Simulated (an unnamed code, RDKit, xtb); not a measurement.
**C4H8FNSi2: ranking a sample of isomers**

A sample of isomers of C4H8FNSi2 is drawn. Aim: find which of them has the lowest free energy at 298.15 K, then its properties. The sample is small against all isomers, and the most stable one of this formula need not be in it.

Plan: many cheap relaxations first (GFN2-xTB), then density-functional screening, relaxation at B3LYP-D3(BJ)/def2-SVP, vibrations (at GFN2-xTB) and a final energy. The numbers are computed, not measured.

**1. Drawing up candidates**

Isomers were taken from a list of plausible structures; this is a sample, not all of them. That gives 14 candidates.

| label | SMILES | spin |
| --- | --- | --- |
| c044 | N#C[C@@H]1[C@H](F)C[Si@@H]1[SiH3] | singlet |
| c152 | N=C[C@@H]([SiH3])C#C[SiH2]F | singlet |
| c154 | C[C@@H]1[SiH2][C@@H](F)[Si@@H]1C#N | singlet |
| c178 | N#C/C=C\C[Si@H](F)[SiH3] | singlet |
| c189 | N#C[SiH2]/C=C(\[SiH3])CF | singlet |
| c455 | C[C@@H]1[SiH2][C@@H](F)[Si@H]1C#N | singlet |
| c503 | C=C[C@@](F)([SiH3])[SiH2]C#N | singlet |
| c642 | N#C[Si@@H]1CCC[Si@H]1F | singlet |
| c649 | C=C[Si@@H](C#N)[C@H](F)[SiH3] | singlet |
| c654 | Fc1c([SiH3])ccn1[SiH3] | singlet |
| c733 | N#C[C@@H]1C[SiH2][SiH2][C@@H]1F | singlet |
| c910 | N#C[C@@H]1C[C@@H](F)[SiH2][SiH2]1 | singlet |
| c922 | N=C[C@@H](F)[SiH2]C#C[SiH3] | singlet |
| c942 | C[SiH2]/C(F)=C/[SiH2]C#N | singlet |

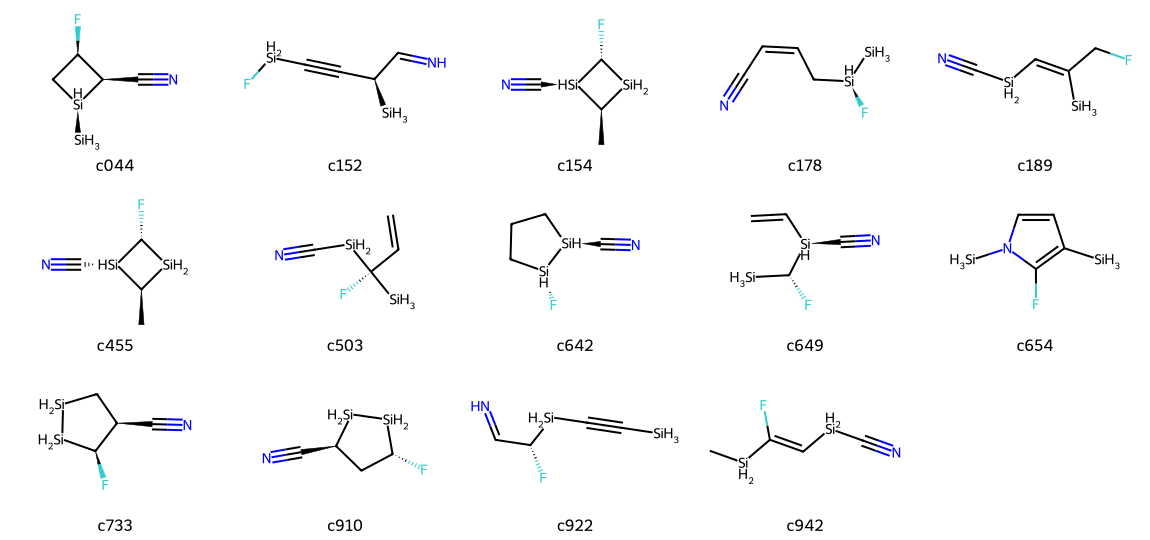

Structural formulas of the candidates.

Candidates are built by distance geometry, with a force field where one applies, in up to four conformers (letters a to d).

**2. First filter: tight binding**

All 38 starts are relaxed the same way. One of them, c649c (taken from a list of plausible isomers, embedded by distance geometry and MMFF94), in full:

Input file start.xyz:

```xyz
16
c649c
C      3.565971     1.694289    -0.292741
C      2.781990     0.690936    -0.676545
C      1.097064     0.761846     1.913446
C     -0.242250     0.027670    -0.766272
F      0.004584    -0.575184    -1.994395
N      0.952539     1.249109     2.957052
Si     1.339492    -0.023419     0.221410
Si    -0.716854     1.788583    -1.054307
H      4.423557     2.048385    -0.923955
H      3.444292     2.248294     0.623679
H      3.027612     0.172317    -1.649908
H      1.641805    -1.412245     0.430429
H     -0.986987    -0.544458    -0.300372
H      0.271678     2.572897    -1.772106
H     -0.989248     2.443829     0.219174
H     -1.986408     1.818442    -1.845119
```

On the command line:

```bash
xtb start.xyz --gfn 2 --opt
```

Standard output, cut to the lines that bear on the results:

```text
* xtb version 6.7.1
[...]
          :  # basis functions                  52          :
[...]
          :  # electrons                        44          :
[...]
          :  Hamiltonian                  GFN2-xTB          :
[...]
          :  net charge                          0          :
          :  unpaired electrons                  0          :
[...]
   *** convergence criteria satisfied after 14 iterations ***
[...]
   *** GEOMETRY OPTIMIZATION CONVERGED AFTER 12 ITERATIONS ***
[...]
   *** convergence criteria satisfied after 3 iterations ***
[...]
         ::                     SUMMARY                     ::
         :::::::::::::::::::::::::::::::::::::::::::::::::::::
         :: total energy             -23.644045001676 Eh    ::
         :: gradient norm              0.000603394952 Eh/a0 ::
         :: HOMO-LUMO gap              3.846931101880 eV    ::
         ::.................................................::
         :: SCC energy               -23.958421389355 Eh    ::
         :: -> isotropic ES            0.047572149673 Eh    ::
         :: -> anisotropic ES          0.000928176400 Eh    ::
         :: -> anisotropic XC          0.021365134376 Eh    ::
         :: -> dispersion             -0.013243391732 Eh    ::
         :: repulsion energy           0.314376387679 Eh    ::
         :: add. restraining           0.000000000000 Eh    ::
         :: total charge              -0.000000000000 e     ::
         :::::::::::::::::::::::::::::::::::::::::::::::::::::
[...]
        22        2.0000           -0.3991692             -10.8619 (HOMO)
        23                         -0.2577970              -7.0150 (LUMO)
[...]
     #   Z          covCN         q      C6AA      α(0)
     1   6 C        2.849    -0.072    29.794     8.946
     2   6 C        2.783    -0.127    31.210     9.151
     3   6 C        1.789    -0.008    31.418     9.059
     4   6 C        3.446    -0.070    24.552     7.506
     5   9 F        0.802    -0.294    12.255     4.135
     6   7 N        0.911    -0.202    25.393     7.288
     7  14 Si       3.598     0.480    98.618    19.076
     8  14 Si       3.660     0.457    98.485    19.022
     9   1 H        0.926     0.046     2.367     2.406
    10   1 H        0.926     0.040     2.443     2.444
    11   1 H        0.925     0.043     2.408     2.427
    12   1 H        0.917    -0.057     4.278     3.235
    13   1 H        0.924     0.015     2.804     2.618
    14   1 H        0.919    -0.085     5.063     3.519
[...]
     #   Z sym  total        # sym  WBO       # sym  WBO       # sym  WBO
 ---------------------------------------------------------------------------
     1   6 C    3.990 --     2 C    1.986    10 H    0.979     9 H    0.974
     2   6 C    3.980 --     1 C    1.986    11 H    0.970     7 Si   0.914
     3   6 C    3.876 --     6 N    2.929     7 Si   0.842
     4   6 C    3.816 --    13 H    0.983     5 F    0.928     8 Si   0.857
                             7 Si   0.852
     5   9 F    0.980 --     4 C    0.928
     6   7 N    3.026 --     3 C    2.929
     7  14 Si   3.639 --     2 C    0.914    12 H    0.874     4 C    0.852
                             3 C    0.842
     8  14 Si   3.592 --    14 H    0.901    16 H    0.898    15 H    0.897
                             4 C    0.857
     9   1 H    0.998 --     1 C    0.974
    10   1 H    0.998 --     1 C    0.979
[...]
molecular dipole:
                 x           y           z       tot (Debye)
 q only:        0.203       0.329      -0.156
   full:        0.245      -0.008      -0.633       1.725
molecular quadrupole (traceless):
[...]
          | TOTAL ENERGY              -23.644045001676 Eh   |
          | GRADIENT NORM               0.000603394952 Eh/α |
          | HOMO-LUMO GAP               3.846931101880 eV   |
           -------------------------------------------------
[...]
```

Hardware: 2 threads of Intel Xeon at 2.70GHz, shared host.

**3. Distinct minima at GFN2-xTB**

38 of the 38 relaxations converged. 38 distinct structures remain, the lowest 22 here:

| label | start | SMILES after | spin | energy (kcal/mol) |
| --- | --- | --- | --- | --- |
| c654a | drawn | Fc1c([SiH3])ccn1[SiH3] | singlet | 0.0 |
| c642a | drawn | N#C[Si@@H]1CCC[Si@H]1F | singlet | 23.3 |
| c642b | drawn | N#C[Si@@H]1CCC[Si@H]1F | singlet | 23.5 |
| c178a | drawn | N#C/C=C\C[Si@H](F)[SiH3] | singlet | 28.1 |
| c178c | drawn | N#C/C=C\C[Si@H](F)[SiH3] | singlet | 28.3 |
| c178b | drawn | N#C/C=C\C[Si@H](F)[SiH3] | singlet | 29.2 |
| c178d | drawn | N#C/C=C\C[Si@H](F)[SiH3] | singlet | 29.6 |
| c152b | drawn | N=C[C@@H]([SiH3])C#C[SiH2]F | singlet | 37.4 |
| c152a | drawn | N=C[C@@H]([SiH3])C#C[SiH2]F | singlet | 38.6 |
| c152c | drawn | N=C[C@@H]([SiH3])C#C[SiH2]F | singlet | 38.7 |
| c910a | drawn | N#C[C@@H]1C[C@@H](F)[SiH2][SiH2]1 | singlet | 54.2 |
| c910b | drawn | N#C[C@@H]1C[C@@H](F)[SiH2][SiH2]1 | singlet | 54.9 |
| c733a | drawn | N#C[C@@H]1C[SiH2][SiH2][C@@H]1F | singlet | 57.7 |
| c733b | drawn | N#C[C@@H]1C[SiH2][SiH2][C@@H]1F | singlet | 58.4 |
| c044a | drawn | N#C[C@@H]1[C@H](F)C[Si@@H]1[SiH3] | singlet | 63.6 |
| c044b | drawn | N#C[C@@H]1[C@H](F)C[Si@@H]1[SiH3] | singlet | 63.6 |
| c189c | drawn | N#C[SiH2]/C=C(\[SiH3])CF | singlet | 76.7 |
| c189d | drawn | N#C[SiH2]/C=C(\[SiH3])CF | singlet | 76.9 |
| c189b | drawn | N#C[SiH2]/C=C(\[SiH3])CF | singlet | 77.1 |
| c189a | drawn | N#C[SiH2]/C=C(\[SiH3])CF | singlet | 77.7 |
| c942b | drawn | C[SiH2]/C(F)=C/[SiH2]C#N | singlet | 79.3 |
| c942a | drawn | C[SiH2]/C(F)=C/[SiH2]C#N | singlet | 79.4 |

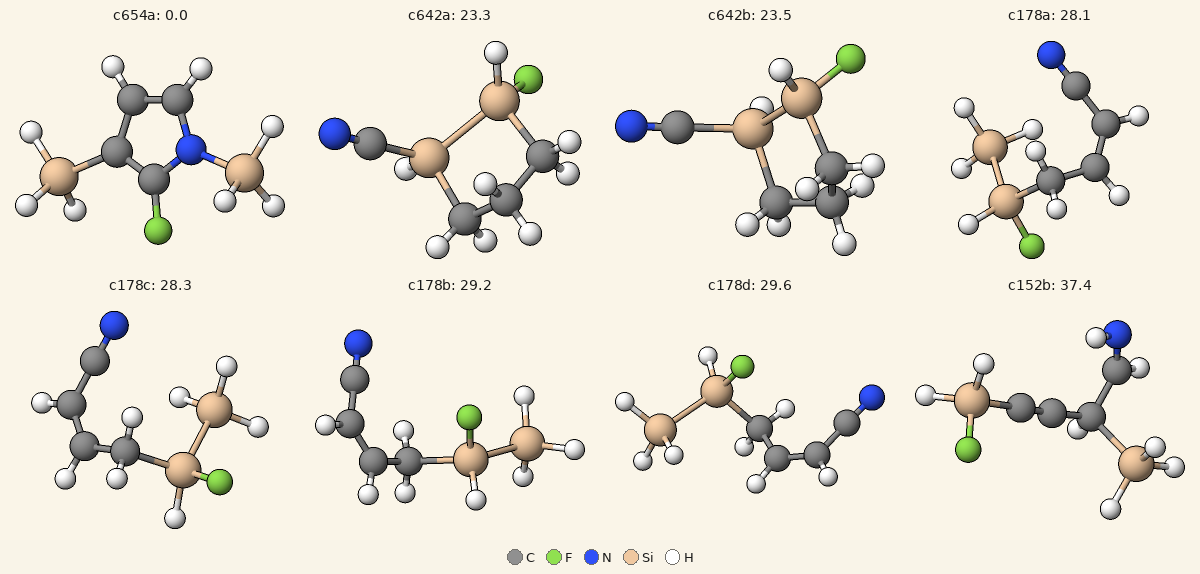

The 8 lowest minima that did not fall apart, with their GFN2-xTB energies in kcal/mol.

**4. Screening with a density functional**

A choice of the minima (the low ones first, few conformers of a pattern, up to a cap) and the lowest that fell apart get a single point at r2SCAN-D4/def2-SVP on the tight-binding geometry, and one at HF/STO-3G for comparison. The lowest singlets are also tried as triplets at the same geometry (label ending in t). Within 30 kcal/mol but not screened, among others: c178b, c178d. The first, c654a:

Input file input.yaml:

```yaml
crystal:
  periodic: [false, false, false]
  atoms:
    - {symbol: C, position_ang: [-1.241348, 1.615975, -0.581909]}
    - {symbol: C, position_ang: [-0.048870, 1.008608, -0.834848]}
    - {symbol: C, position_ang: [-0.082729, -0.157613, -0.010055]}
    - {symbol: C, position_ang: [-1.260674, -0.170536, 0.663519]}
    - {symbol: F, position_ang: [-1.736241, 2.755967, -1.090066]}
    - {symbol: "N", position_ang: [-2.001519, 0.936998, 0.315903]}
    - {symbol: Si, position_ang: [1.298710, 1.583425, -1.994237]}
    - {symbol: Si, position_ang: [-3.590476, 1.437539, 0.867733]}
    - {symbol: H, position_ang: [0.773006, 1.676476, -3.359087]}
    - {symbol: H, position_ang: [2.377617, 0.594777, -1.938778]}
    - {symbol: H, position_ang: [1.796871, 2.894042, -1.567764]}
    - {symbol: H, position_ang: [0.699424, -0.888074, 0.053569]}
    - {symbol: H, position_ang: [-1.652528, -0.873997, 1.370314]}
    - {symbol: H, position_ang: [-3.979364, 0.384309, 1.800437]}
    - {symbol: H, position_ang: [-4.456556, 1.501854, -0.306991]}
    - {symbol: H, position_ang: [-3.435805, 2.738076, 1.515157]}
basis:
  gaussian:
    orbitals: def2-SVP
magnetization:
  spin_polarized: false
hamiltonian:
  xc: {name: r2SCAN}
  dispersion: d4
scf:
  lower_state_search: off
```

On the command line:

```bash
dft run input.yaml --threads 2 --pin off --max-ram 5220MiB --events-out events.jsonl --progress --plain --runs-dir runs
```

Standard output, cut to the lines that bear on the results:

```text
Warning: RAYON_NUM_THREADS=2 ignored (pool sized by the plan → 2); use --threads N
Functional definition: r2SCAN
  name "r2SCAN"
[...]
1808 factors; their error is unknown
[...]
mean field -24222.92687663 eV, -890.1761438268 hartree, gradient 2.3e-6 eV, S^2 0.000000; 0 other end points of the search recorded, 0 dependent functions left out
reference -24222.92688988 eV, -890.1761443137 hartree; 38, 38 occupied and 122, 122 virtual orbitals, 1808 factors
Total energy: -24223.05204416 eV, -890.1807436486 hartree
Checks for a lower state left out: stability, starts, cluster_reference, orbital_swaps, neighbouring_geometries, increment
```

Wall time 4.2 s (2 threads of Intel Xeon at 2.70GHz, shared host).

Relative energies in kcal/mol, each column from its lowest structure that stays in one piece:

```csv
label,SMILES,spin,GFN2-xTB,HF/STO-3G,r2SCAN-D4/def2-SVP
c642a,N#C[Si@@H]1CCC[Si@H]1F,singlet,23.3,0.0,0.0
c642b,N#C[Si@@H]1CCC[Si@H]1F,singlet,23.5,0.5,0.2
c178a,N#C/C=C\C[Si@H](F)[SiH3],singlet,28.1,62.0,27.1
c178c,N#C/C=C\C[Si@H](F)[SiH3],singlet,28.3,62.1,27.5
c654a,Fc1c([SiH3])ccn1[SiH3],singlet,0.0,42.3,37.9
c178at,N#C/C=C\C[Si@H](F)[SiH3],triplet,–,–,104.2
c642at,N#C[Si@@H]1CCC[Si@H]1F,triplet,–,–,108.8
```

Measured from c642a, GFN2-xTB misplaces c654a by 61 kcal/mol against r2SCAN-D4/def2-SVP, so minima dropped on its energies alone could hide the lowest isomer.

**5. Third filter: density-functional geometries**

3 candidates are relaxed at B3LYP-D3(BJ)/def2-SVP (chosen among the lowest in one piece, one conformer a pattern). The first, c642a:

Input file input.yaml:

```yaml
crystal:
  periodic: [false, false, false]
  atoms:
    - symbol: C
      position_ang: [-3.499005, 2.139133, -0.899472]
    - symbol: C
      position_ang: [-0.702079, 1.221103, -1.683556]
    - symbol: C
      position_ang: [-0.502535, -0.103311, -0.936267]
    - symbol: C
      position_ang: [0.070108, 0.114062, 0.468375]
    - symbol: F
      position_ang: [-0.022976, 2.338425, 2.282311]
    - symbol: "N"
      position_ang: [-4.614609, 1.945449, -1.080773]
    - symbol: Si
      position_ang: [-1.683893, 2.430457, -0.561569]
    - symbol: Si
      position_ang: [-1.000769, 1.401655, 1.390901]
    - symbol: H
      position_ang: [-1.460569, 3.837291, -0.917144]
    - symbol: H
      position_ang: [-1.192550, 1.032086, -2.638525]
    - symbol: H
      position_ang: [0.275263, 1.650878, -1.913537]
    - symbol: H
      position_ang: [-1.464874, -0.616953, -0.855078]
    - symbol: H
      position_ang: [0.162922, -0.752550, -1.511999]
    - symbol: H
      position_ang: [0.130886, -0.842508, 0.986928]
    - symbol: H
      position_ang: [1.093877, 0.487962, 0.385351]
    - symbol: H
      position_ang: [-1.897277, 0.832999, 2.388352]
basis:
  gaussian:
    orbitals: def2-SVP
hamiltonian:
  xc: {name: B3LYP}
  dispersion: d3bj
scf:
  lower_state_search: off
relax:
  f_tol: 0.006
```

On the command line:

```bash
dft run input.yaml --threads 2 --pin off --max-ram 5220MiB --events-out events.jsonl --progress --plain --runs-dir runs
```

Standard output, cut to the lines that bear on the results:

```text
Warning: RAYON_NUM_THREADS=2 ignored (pool sized by the plan → 2); use --threads N
[...]
Functional definition: B3LYP
  name "B3LYP"
[...]
1739 factors; integrals over basis functions are off by at most 5.4e-4 eV
[...]
mean field -24231.59321696 eV, -890.4946259594 hartree, gradient 7.7e-6 eV, S^2 0.000000; 0 other end points of the search recorded, 0 dependent functions left out
[...]
reference -24231.59350862 eV, -890.4946366778 hartree; 38, 38 occupied and 122, 122 virtual orbitals, 1739 factors
relax step   1: F+E_penalty+E_count = -24232.44810863 eV  Δ(F+E_penalty+E_count) = +0.000e0 eV  max|allowed force component| = 1.906e0 eV/Å  Δτ_max = 0.0000 Å  (17 SCF iters, accepted)
[...]
relax step   4: F+E_penalty+E_count = -24232.60033641 eV  Δ(F+E_penalty+E_count) = -2.537e-3 eV  max|allowed force component| = 3.848e-2 eV/Å  Δτ_max = 0.0314 Å  (22 SCF iters, accepted)
[...]
Atom 7 at    -0.923819     1.451831     1.381618 Å, force     0.000304     0.001037    -0.001048 eV/Å
Atom 8 at    -1.513096     3.892689    -0.876197 Å, force     0.000326     0.000746     0.000042 eV/Å
Atom 9 at    -1.073142     1.148711    -2.710188 Å, force     0.000255     0.000171    -0.000102 eV/Å
Atom 10 at     0.355176     1.714163    -1.822928 Å, force    -0.000104    -0.000288    -0.000148 eV/Å
Atom 11 at    -1.542254    -0.554803    -0.927571 Å, force    -0.000048     0.000126     0.000042 eV/Å
Atom 12 at     0.093512    -0.781446    -1.536947 Å, force     0.000236     0.000203     0.000062 eV/Å
Atom 13 at    -0.024769    -0.887845     1.020849 Å, force     0.000115    -0.000458     0.000041 eV/Å
Atom 14 at     1.065807     0.380544     0.441443 Å, force    -0.000017     0.000163    -0.000040 eV/Å
Atom 15 at    -1.958717     0.989721     2.342934 Å, force    -0.000299    -0.000255     0.000119 eV/Å
Dipole moment:     0.673741    -0.189050    -0.135745 e Å
Checks for a lower state left out: stability, starts, cluster_reference, orbital_swaps, neighbouring_geometries, increment
```

Wall time 91 s (2 threads of Intel Xeon at 2.70GHz, shared host).

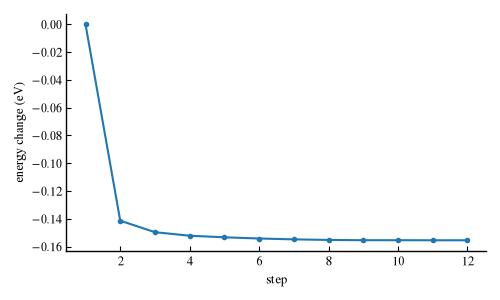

Energy along the run, all evaluated steps.

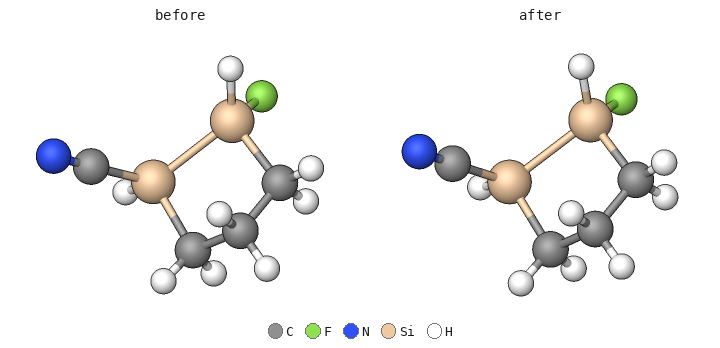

Before and after, at one scale.

After the run. Bond lengths: C2–C3 1.546 Å, C3–C4 1.547 Å, C1–N6 1.162 Å, C1–Si7 1.864 Å, C2–Si7 1.902 Å, C4–Si8 1.897 Å, F5–Si8 1.637 Å, Si7–Si8 2.350 Å, Si7–H9 1.484 Å, C2–H10 1.101 Å, C2–H11 1.105 Å, C3–H12 1.105 Å, C3–H13 1.103 Å, C4–H14 1.101 Å, C4–H15 1.106 Å, Si8–H16 1.486 Å. Some angles: C2–C3–C4 112.3°, C3–C2–Si7 107.7°, C3–C4–Si8 110.1°, N6–C1–Si7 176.6°, C1–Si7–C2 107.7°, C1–Si7–Si8 108.5°, C2–Si7–Si8 93.1°, C4–Si8–F5 110.3°, C4–Si8–Si7 93.3°, F5–Si8–Si7 113.2°.

**6. Ranking at B3LYP-D3(BJ)/def2-SVP**

```
label     spin  r2SCAN-D4/def2-SVP (kcal/mol)  B3LYP-D3(BJ)/def2-SVP, relaxed (kcal/mol)  time
c642a  singlet                            0.0                                        0.0  91 s
c178a  singlet                           27.1                                       23.5  97 s
c654a  singlet                           37.9                                       39.4  61 s
```

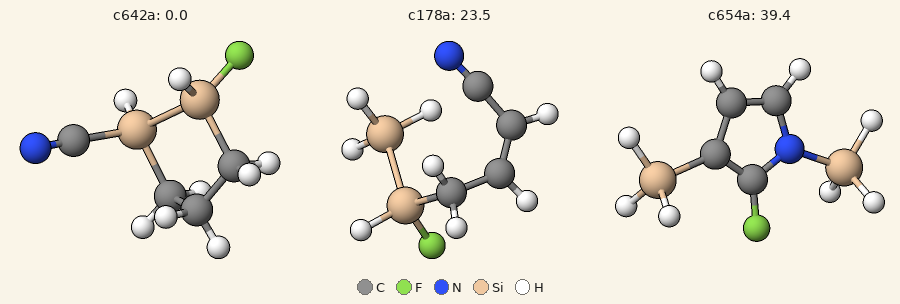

The relaxed structures, with energies at B3LYP-D3(BJ)/def2-SVP in kcal/mol.

**7. Are they minima? Harmonic frequencies**

The lowest few in one piece go on as finalists. In this search the thermal terms come from GFN2-xTB at its own nearest minimum. The first, c642a:

Input file start.xyz:

```xyz
16
c642a
C     -3.472644     2.005326    -0.849367
C     -0.648303     1.267617    -1.701473
C     -0.542337    -0.086822    -0.963312
C      0.005708     0.068451     0.475091
F      0.126365     2.393925     2.211952
N     -4.579828     1.673273    -0.968214
Si    -1.675740     2.440843    -0.613393
Si    -0.923819     1.451831     1.381618
H     -1.513096     3.892689    -0.876197
H     -1.073142     1.148711    -2.710188
H      0.355176     1.714163    -1.822928
H     -1.542254    -0.554803    -0.927571
H      0.093512    -0.781446    -1.536947
H     -0.024769    -0.887845     1.020849
H      1.065807     0.380544     0.441443
H     -1.958717     0.989721     2.342934
```

On the command line:

```bash
xtb start.xyz --gfn 2 --ohess tight
```

Standard output, cut to the lines that bear on the results:

```text
* xtb version 6.7.1
[...]
          :  # basis functions                  52          :
[...]
          :  # electrons                        44          :
[...]
          :  Hamiltonian                  GFN2-xTB          :
[...]
          :  net charge                          0          :
          :  unpaired electrons                  0          :
[...]
   *** convergence criteria satisfied after 14 iterations ***
[...]
   *** GEOMETRY OPTIMIZATION CONVERGED AFTER 19 ITERATIONS ***
[...]
   *** convergence criteria satisfied after 3 iterations ***
[...]
         ::                     SUMMARY                     ::
         :::::::::::::::::::::::::::::::::::::::::::::::::::::
         :: total energy             -23.751551392589 Eh    ::
         :: gradient norm              0.000188005059 Eh/a0 ::
         :: HOMO-LUMO gap              3.459092203360 eV    ::
         ::.................................................::
         :: SCC energy               -24.050335934369 Eh    ::
         :: -> isotropic ES            0.044462679372 Eh    ::
         :: -> anisotropic ES          0.000113207039 Eh    ::
         :: -> anisotropic XC          0.021944489523 Eh    ::
         :: -> dispersion             -0.012817006485 Eh    ::
         :: repulsion energy           0.298784541781 Eh    ::
         :: add. restraining           0.000000000000 Eh    ::
         :: total charge              -0.000000000000 e     ::
         :::::::::::::::::::::::::::::::::::::::::::::::::::::
[...]
        22        2.0000           -0.3768707             -10.2552 (HOMO)
        23                         -0.2497515              -6.7961 (LUMO)
[...]
molecular dipole:
                 x           y           z       tot (Debye)
 q only:        0.386       0.087       0.089
   full:        1.116      -0.242      -0.036       2.905
molecular quadrupole (traceless):
[...]
          | TOTAL ENERGY              -23.751551392626 Eh   |
          | TOTAL ENTHALPY            -23.629318219210 Eh   |
          | TOTAL FREE ENERGY         -23.676076421101 Eh   |
          | GRADIENT NORM               0.000187786805 Eh/α |
[...]
```

Hardware: 2 threads of Intel Xeon at 2.70GHz, shared host.

**8. Thermal terms of the finalists**

As xtb prints them, at 298.15 K, with its own treatment of low modes:

```
label                    SMILES     spin  lowest mode (cm⁻¹)  zero-point (kcal/mol)  G − E (kcal/mol)
c642a    N#C[Si@@H]1CCC[Si@H]1F  singlet                  51                   69.7              47.4
c178a  N#C/C=C\C[Si@H](F)[SiH3]  singlet                  23                   64.6              41.0
c654a    Fc1c([SiH3])ccn1[SiH3]  singlet                 30i                   63.0              41.1
```

c654a keeps an imaginary mode, a small one that points to a nearly free motion; the harmonic terms are rough for it.

(Part 1 of 2 ends here.)
